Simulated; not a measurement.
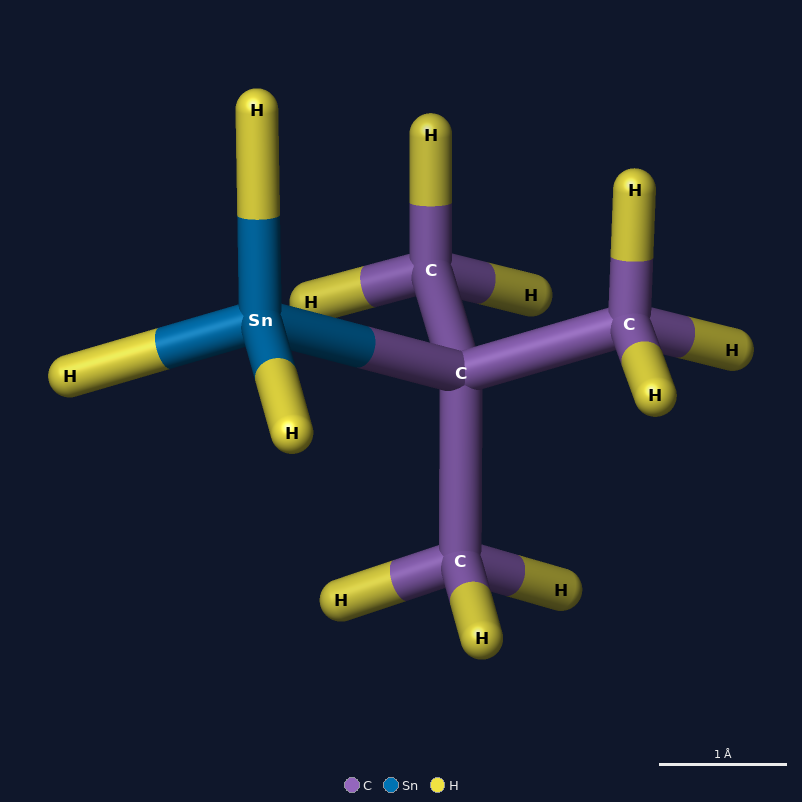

Starting geometry of the run.

The calculation was set up as follows.

```yaml
crystal:
  periodic: [false, false, false]
  atoms:
    - {symbol: C, position_ang: [0.680663, 1.112257, -0.915847]}
    - {symbol: C, position_ang: [0.064380, -0.062297, -0.167865]}
    - {symbol: C, position_ang: [1.115151, -1.137717, 0.073176]}
    - {symbol: C, position_ang: [-1.098658, -0.637358, -0.965061]}
    - {symbol: Sn, position_ang: [-0.676845, 0.639136, 1.753222]}
    - {symbol: H, position_ang: [1.521421, 1.550405, -0.370730]}
    - {symbol: H, position_ang: [1.061659, 0.777646, -1.890204]}
    - {symbol: H, position_ang: [-0.047765, 1.905436, -1.106373]}
    - {symbol: H, position_ang: [0.706045, -1.998592, 0.609383]}
    - {symbol: H, position_ang: [1.502601, -1.504676, -0.886890]}
    - {symbol: H, position_ang: [1.967267, -0.758585, 0.644309]}
    - {symbol: H, position_ang: [-1.566079, -1.484959, -0.456020]}
    - {symbol: H, position_ang: [-0.742984, -0.997448, -1.939913]}
    - {symbol: H, position_ang: [-1.873849, 0.109743, -1.157221]}
    - {symbol: H, position_ang: [-1.873884, 1.840868, 1.516830]}
    - {symbol: H, position_ang: [-1.363941, -0.662154, 2.629250]}
    - {symbol: H, position_ang: [0.605718, 1.307796, 2.670255]}
basis:
  gaussian: {orbitals: def2-SVP}
magnetization: {spin_polarized: true, initial_magnetization: 0}
hamiltonian: {xc: {name: revPBE}, dispersion: d3bj}
md: {timestep: 1 fs, n_steps: 30, ensemble: nvt_langevin, temperature: 500, initial_velocities: maxwell_boltzmann, friction: 0.01, seed: 606}
```

It was started with:

```sh
dft run in.yaml --threads 4 --pin off --events-out ev --progress --plain --max-ram 11315MiB
```

Output (its end):

```
mean field -10170.61220151 eV, -373.7631045171 hartree, gradient 1.7e-5 eV, S^2 0.000000; 1 other end points of the search recorded, 0 dependent functions left out
the calculation of the forces begins
reference -10170.61225697 eV, -373.7631065551 hartree; 29, 29 occupied and 113, 113 virtual orbitals, 1619 factors
md step    30: t =    30.00 fs  T =   306.1 K  F+E_penalty+E_count = -10171.60833631 eV  E_kin = 0.672582 eV  (32 SCF iters, 3 dispersion substeps)
Total energy: -10171.60839177 eV, -373.7997138336 hartree
Atom 0 at     0.506252     1.202854    -1.032757 Å, force     1.628432    -0.012490    -0.900722 eV/Å
Atom 1 at     0.192401    -0.022742    -0.166080 Å, force    -1.225654    -0.989329    -0.699563 eV/Å
Atom 2 at     1.394253    -0.999954    -0.045747 Å, force    -0.827273     0.315495     1.708296 eV/Å
Atom 3 at    -1.041035    -0.817793    -0.805325 Å, force     0.784338     1.698880     0.515651 eV/Å
Atom 4 at    -0.665564     0.612696     1.762625 Å, force    -0.114367     0.135068    -0.117705 eV/Å
Atom 5 at     1.280280     1.936370    -0.641931 Å, force    -0.954811    -0.265428     0.391603 eV/Å
Atom 6 at     1.063560     0.941930    -1.998090 Å, force    -0.723859    -0.363808     0.453994 eV/Å
Atom 7 at    -0.436034     1.671457    -1.345749 Å, force    -0.086008     0.581376     0.052848 eV/Å
Atom 8 at     1.235573    -1.891695     0.689373 Å, force     0.216425     1.444110    -0.704372 eV/Å
Atom 9 at     1.632393    -1.465742    -1.001492 Å, force     0.243960    -0.012716    -0.751963 eV/Å
Atom 10 at     2.173327    -0.286638     0.279731 Å, force     0.816271    -0.741256     0.145390 eV/Å
Atom 11 at    -1.013203    -1.823323    -0.401118 Å, force    -0.424409    -0.720207     0.171509 eV/Å
Atom 12 at    -0.863221    -0.820227    -1.881092 Å, force    -0.064613    -0.357512    -0.721140 eV/Å
Atom 13 at    -2.014990    -0.292374    -0.623967 Å, force     0.237857    -0.413875    -0.077159 eV/Å
Atom 14 at    -2.159832     1.520879     1.692069 Å, force     0.095962    -0.165948    -0.264210 eV/Å
Atom 15 at    -0.994531    -0.877905     2.510348 Å, force    -0.095723    -0.361965     0.402586 eV/Å
Atom 16 at     0.329751     1.639786     2.668323 Å, force     0.493472     0.229605     0.394958 eV/Å
Dipole moment:     0.094778    -0.058857    -0.213285 e Å
```

The run converged.

Run time: the calculation behind this (17 atoms in its input) took 2.7 min on 4 threads of Arm Neoverse N1. The host was shared with other jobs. The program was a development build.
